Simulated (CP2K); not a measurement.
System: NiMoIrPdW, space group Cm (No. 8) (cell built by us, not taken from a database).

Structure:
```cif
data_structure
_symmetry_space_group_name_H-M 'P 1'
_symmetry_Int_Tables_number 1
_cell_length_a 2.7470
_cell_length_b 2.7470
_cell_length_c 11.1443
_cell_angle_alpha 99.539
_cell_angle_beta 99.539
_cell_angle_gamma 62.808
_cell_volume 73.38
loop_
_atom_site_label
_atom_site_type_symbol
_atom_site_fract_x
_atom_site_fract_y
_atom_site_fract_z
_atom_site_occupancy
Ni1 Ni 0.49838 0.49838 0.29525 1
Mo1 Mo 0.31773 0.31773 0.91207 1
Pd1 Pd 0.24733 0.24733 0.49061 1
Ir1 Ir 0.74982 0.74982 0.10802 1
W1 W 0.68673 0.68673 0.69406 1
```

Calculation (CP2K 2026.2): DFT in Gaussian orbitals with a plane-wave density, collinear spins; energies at scaled volumes of the given cell, shape and fractions fixed, counted from the fit's minimum, third-order Birch-Murnaghan fit. Level: PBE, collinear spin.

k mesh 11×11×3; occupations Fermi–Dirac; smearing width 0.05 eV; potentials GTH PBE with UZH TZVP basis (short range sets on d metals); density cutoff 8163 eV; program settings ngrids 4, basis sets Ni TZVP-MOLOPT-SR-GTH-q18, basis sets Mo TZVP-MOLOPT-PBE-GTH-q14, basis sets Pd TZVP-MOLOPT-SR-GTH-q18, basis sets Ir TZVP-MOLOPT-SR-GTH-q17.

Describe the result: the energy and pressure against volume. The volume takes the values 13.79, 14.09, 14.38, 14.68, 14.97, 15.26, 15.56 Å³/atom.

A third-order Birch–Murnaghan fit gives V0 = 14.67 Å³/atom, B0 = 254 GPa and B′ = 4.6. The energy is 46.26 meV/atom at volume 13.79 Å³/atom and 38.06 meV/atom at 15.56 Å³/atom; the lowest computed point is at volume 14.68 Å³/atom (−0.02 meV/atom), in a single well. The pressure falls from 17.88 GPa at volume 13.79 Å³/atom to −12.97 GPa at 15.56 Å³/atom, and changes sign near 14.67 Å³/atom.

```tsv
volume (Å³/atom)	energy (meV/atom)	pressure (GPa)
13.79	46.26	17.88
14.09	19.77	11.17
14.38	4.51	5.19
14.68	-0.02	-0.15
14.97	4.71	-4.92
15.26	17.71	-9.18
15.56	38.06	-12.97
```

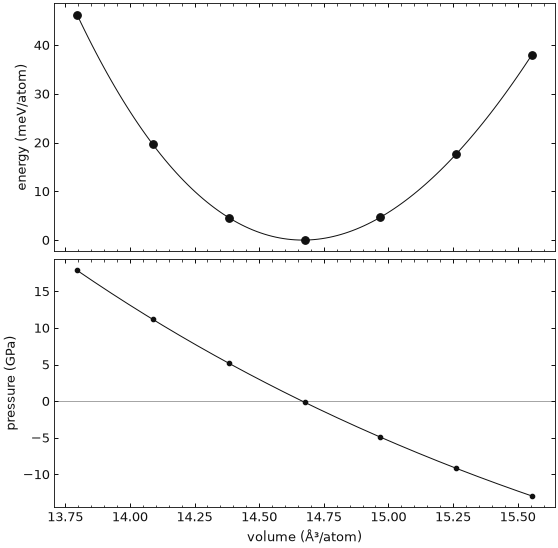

Caveats: shape and atomic fractions are frozen while scaling, which makes layered, chain and framework solids too stiff.

The PBE equation of state behind this (5 atoms in its input) took 34 min of wall time on 6 threads of Intel Xeon 6975P-C (Granite Rapids). The host was shared, so the time is rough.
